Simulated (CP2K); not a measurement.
# [NO2]+ (SMILES O=[N+]=O) at BLYP-D3(BJ)/DZVP-MOLOPT-SR-GTH (core potential)

What is the vertical singlet–triplet gap of [NO2]+ at BLYP-D3(BJ)/DZVP-MOLOPT-SR-GTH (core potential)? 

Program for the calculation: CP2K 2026.2.

1 further run of the same task is left out (it didn't finish).

## (1) The system as given

The species is [NO2]+ (3 atoms), meant as a singlet with charge +1. As SMILES, `O=[N+]=O`. The coordinates come from a PBE0-D4/def2-TZVP relaxation.

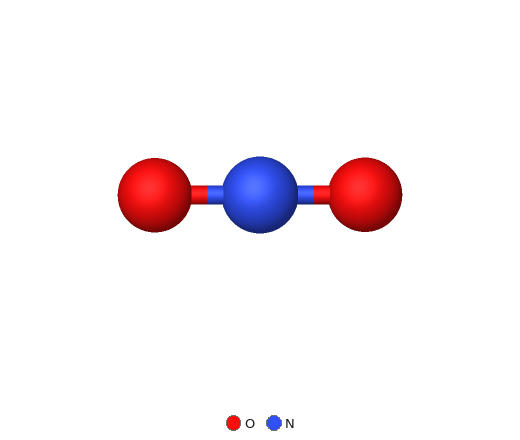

Viewed from a chosen angle; oxygen red, nitrogen blue.

## (2) A single-point energy at BLYP-D3(BJ)/DZVP-MOLOPT-SR-GTH (core potential)

The input, calc.inp:

```
&FORCE_EVAL
  METHOD Quickstep
  &DFT
    BASIS_SET_FILE_NAME BASIS_MOLOPT
    POTENTIAL_FILE_NAME GTH_POTENTIALS
    CHARGE 1
    MULTIPLICITY 1
    &QS
      METHOD GPW
      EPS_DEFAULT 1.0E-10
    &END QS
    &MGRID
      CUTOFF 400
      REL_CUTOFF 50
      NGRIDS 4
    &END MGRID
    &POISSON
      PERIODIC NONE
      POISSON_SOLVER MULTIPOLE
    &END POISSON
    &SCF
      SCF_GUESS ATOMIC
      EPS_SCF 1.0E-06
      MAX_SCF 100
      ADDED_MOS 3
      &DIAGONALIZATION
        ALGORITHM STANDARD
      &END DIAGONALIZATION
      &MIXING
        METHOD BROYDEN_MIXING
        ALPHA 0.3
        NBUFFER 4
      &END MIXING
    &END SCF
    ! functional
    &XC
      &XC_FUNCTIONAL BLYP
      &END XC_FUNCTIONAL
      &VDW_POTENTIAL
        POTENTIAL_TYPE PAIR_POTENTIAL
        &PAIR_POTENTIAL
          TYPE DFTD3(BJ)
          PARAMETER_FILE_NAME dftd3.dat
          REFERENCE_FUNCTIONAL BLYP
          R_CUTOFF 15
        &END PAIR_POTENTIAL
      &END VDW_POTENTIAL
    &END XC
    &PRINT
      &MOMENTS
        PERIODIC F
        REFERENCE COM
        MAX_MOMENT 1
      &END MOMENTS
      &MO ON
        ENERGIES T
        OCCUPATION_NUMBERS T
        NDIGITS 6
        &EACH
          QS_SCF 0
        &END EACH
        ADD_LAST NUMERIC
      &END MO
      &HIRSHFELD OFF
      &END HIRSHFELD
    &END PRINT
  &END DFT
  ! atoms, cell and kinds
  &SUBSYS
    ! vacuum box
    &CELL
      ABC [angstrom] 8.1 8.9 7.4
      PERIODIC NONE
    &END CELL
    &COORD
      O     -0.572980     0.927020    -0.209580
      N     -0.000010    -0.000010     0.000000
      O      0.572990    -0.927010     0.209580
    &END COORD
    &TOPOLOGY
      &CENTER_COORDINATES
      &END CENTER_COORDINATES
    &END TOPOLOGY
    &KIND O
      BASIS_SET DZVP-MOLOPT-SR-GTH-q6
      POTENTIAL GTH-BLYP-q6
    &END KIND
    &KIND N
      BASIS_SET DZVP-MOLOPT-SR-GTH-q5
      POTENTIAL GTH-BLYP-q5
    &END KIND
  &END SUBSYS
&END FORCE_EVAL

&GLOBAL
  PROJECT_NAME calc
  RUN_TYPE ENERGY
  PRINT_LEVEL MEDIUM
&END GLOBAL
```

The run is started by

```bash
$ OMP_NUM_THREADS=1 cp2k.psmp -i calc.inp > calc.out 2>&1
```

The program printed:

```text
CP2K| version string:                                       CP2K version 2026.2
[...]
 GLOBAL| Method name                                                        CP2K
[...]
 GLOBAL| Run type                                                         ENERGY
[...]
 DFT| Spin restricted Kohn-Sham (RKS) calculation                            RKS
 DFT| Multiplicity                                                             1
[...]
 DFT| Charge                                                                   1
[...]
 FUNCTIONAL| BECKE88:
 FUNCTIONAL| LYP:
[...]
 QS| Method:                                                                 GPW
[...]
 QS| Density cutoff [a.u.]:                                                200.0
[...]
 QS| Relative density cutoff [a.u.]:                                        25.0
[...]
                             - Atoms:                                          3
[...]
                             - Spherical basis functions:                     39
[...]
 Number of electrons:                                                         16
[...]
     1 NoMix/Diag. 0.30E+00    0.4     0.62997816       -41.0878423690 -4.11E+01
[...]
    29 Broy./Diag. 0.30E+00    0.5     0.00000076       -41.4758439209  8.66E-06
  *** SCF run converged in    29 steps ***
[...]
  Overlap energy of the core charge distribution:               0.00000054763277
  Self energy of the core charge distribution:               -108.37074097965930
  Core Hamiltonian energy:                                     30.41628223413230
  Hartree energy:                                              45.51200479308168
  Exchange-correlation energy:                                 -9.03150224739642
  Dispersion energy:                                           -0.00188826864936
  Total energy:                                               -41.47584392085833
[...]
                     Mulliken Population Analysis
 #  Atom  Element  Kind  Atomic population                           Net charge
       1     O        1          5.613299                              0.386701
       2     N        2          4.773428                              0.226572
       3     O        1          5.613274                              0.386726
 # Total charge                             16.000000                  1.000000
[...]
  Dipole moment [Debye]
    X= -0.1941553E-03 Y= -0.1744305E-03 Z= -0.2606387E-05  Total=      0.0002610
 ENERGY| Total FORCE_EVAL ( QS ) energy [hartree]            -41.475843920858331
[...]
```

It took 16 s on 1 thread of Arm Neoverse V1, shared host; peak memory 0.68 GiB.

## (3) The triplet

The input, qs.inp:

```
&FORCE_EVAL
    METHOD Quickstep
    &DFT
        BASIS_SET_FILE_NAME BASIS_MOLOPT
        POTENTIAL_FILE_NAME GTH_POTENTIALS
        CHARGE 1
        MULTIPLICITY 3
        UKS T
        &QS
            METHOD GPW
            EPS_DEFAULT 1.0E-10
        &END QS
        &MGRID
            CUTOFF 400
            REL_CUTOFF 50
            NGRIDS 4
        &END MGRID
        &POISSON
            PERIODIC NONE
            POISSON_SOLVER MULTIPOLE
        &END POISSON
        &SCF
            SCF_GUESS ATOMIC
            EPS_SCF 1.0E-06
            MAX_SCF 30
            &OT ON
                MINIMIZER DIIS
                PRECONDITIONER FULL_ALL
            &END OT
            &OUTER_SCF
                EPS_SCF 1.0E-06
                MAX_SCF 8
            &END OUTER_SCF
        &END SCF
        &XC
            &XC_FUNCTIONAL BLYP
            &END XC_FUNCTIONAL
            &VDW_POTENTIAL
                POTENTIAL_TYPE PAIR_POTENTIAL
                &PAIR_POTENTIAL
                    TYPE DFTD3(BJ)
                    PARAMETER_FILE_NAME dftd3.dat
                    REFERENCE_FUNCTIONAL BLYP
                    R_CUTOFF 15
                &END PAIR_POTENTIAL
            &END VDW_POTENTIAL
        &END XC
        &PRINT
            &MOMENTS
                PERIODIC F
                REFERENCE COM
                MAX_MOMENT 1
            &END MOMENTS
            &MO_CUBES
                NLUMO 3
                NHOMO -1
                WRITE_CUBE F
            &END MO_CUBES
            &HIRSHFELD OFF
            &END HIRSHFELD
        &END PRINT
    &END DFT
    &SUBSYS
        &CELL
            ABC [angstrom] 8.1 8.9 7.4
            PERIODIC NONE
        &END CELL
        &COORD
            UNIT bohr
            O     -1.0827753     1.7518139    -0.3960488
            N     -0.0000189    -0.0000189     0.0000000
            O      1.0827942    -1.7517950     0.3960488
        &END COORD
        &TOPOLOGY
            &CENTER_COORDINATES
            &END CENTER_COORDINATES
        &END TOPOLOGY
        &KIND O
            BASIS_SET DZVP-MOLOPT-SR-GTH-q6
            POTENTIAL GTH-BLYP-q6
        &END KIND
        &KIND N
            BASIS_SET DZVP-MOLOPT-SR-GTH-q5
            POTENTIAL GTH-BLYP-q5
        &END KIND
    &END SUBSYS
&END FORCE_EVAL
&GLOBAL
    PROJECT_NAME qs
    RUN_TYPE ENERGY
    PRINT_LEVEL MEDIUM
&END GLOBAL
```

The run is started by

```bash
$ OMP_NUM_THREADS=1 cp2k.psmp -i qs.inp > qs.out 2>&1
```

The program printed:

```text
CP2K| version string:                                       CP2K version 2026.2
[...]
 GLOBAL| Method name                                                        CP2K
[...]
 GLOBAL| Run type                                                         ENERGY
[...]
 DFT| Spin unrestricted (spin-polarized) Kohn-Sham calculation               UKS
 DFT| Multiplicity                                                             3
[...]
 DFT| Charge                                                                   1
[...]
 FUNCTIONAL| BECKE88:
 FUNCTIONAL| LYP:
[...]
 QS| Method:                                                                 GPW
[...]
 QS| Density cutoff [a.u.]:                                                200.0
[...]
 QS| Relative density cutoff [a.u.]:                                        25.0
[...]
                             - Atoms:                                          3
[...]
                             - Spherical basis functions:                     39
[...]
 Number of electrons:                                                          9
[...]
     1 OT DIIS     0.15E+00    0.9     0.14203591       -39.4667412894 -3.95E+01
[...]
    14 OT DIIS     0.15E+00    0.9     0.00000056       -41.2505370324 -8.34E-10
  *** SCF run converged in    14 steps ***
[...]
  Overlap energy of the core charge distribution:               0.00000054763283
  Self energy of the core charge distribution:               -108.37074097965930
  Core Hamiltonian energy:                                     31.05597876582089
  Hartree energy:                                              45.19440157109881
  Exchange-correlation energy:                                 -9.12828866860745
  Dispersion energy:                                           -0.00188826865006
  Total energy:                                               -41.25053703236429
[...]
                     Mulliken Population Analysis
 #  Atom  Element  Kind  Atomic population (alpha,beta) Net charge  Spin moment
       1     O        1         3.163327     2.401254     0.435419     0.762074
       2     N        2         2.673357     2.197496     0.129147     0.475861
       3     O        1         3.163316     2.401250     0.435434     0.762066
 # Total charge and spin        9.000000     7.000000     1.000000     2.000000
[...]
  Dipole moment [Debye]
    X= -0.2395734E-03 Y= -0.1375008E-03 Z= -0.5451584E-05  Total=      0.0002763
[...]
 WARNING : did not converge in ot_eigensolver
 number of iterations          299  exceeded maximum
 current gradient / target gradient   9.0365442928317839E-004  /    1.0000000000000001E-005
[...]
 HOMO - LUMO gap [eV] :    1.566985
 ENERGY| Total FORCE_EVAL ( QS ) energy [hartree]            -41.250537032364292
[...]
```

It took 44 s on 1 thread of Arm Neoverse V1, shared host; peak memory 0.61 GiB.

## (4) Results

At BLYP-D3(BJ)/DZVP-MOLOPT-SR-GTH (core potential):

| quantity | value |
| --- | --- |
| singlet: total energy | -41.47584 Eh |
| singlet: HOMO energy | -19.50 eV |
| singlet: LUMO energy | -11.97 eV |
| singlet: HOMO–LUMO gap | 7.53 eV |
| singlet: dispersion energy | -4.96 kJ/mol |
| triplet: total energy | -41.25054 Eh |
| triplet: HOMO energy (highest over α and β) | -12.96 eV |
| triplet: dispersion energy | -4.96 kJ/mol |
| triplet: ⟨S²⟩ | 2.005 |
| vertical energy of the triplet above the singlet | 6.131 eV |

At this shape the triplet lies 6.13 eV (592 kJ/mol) above the singlet.
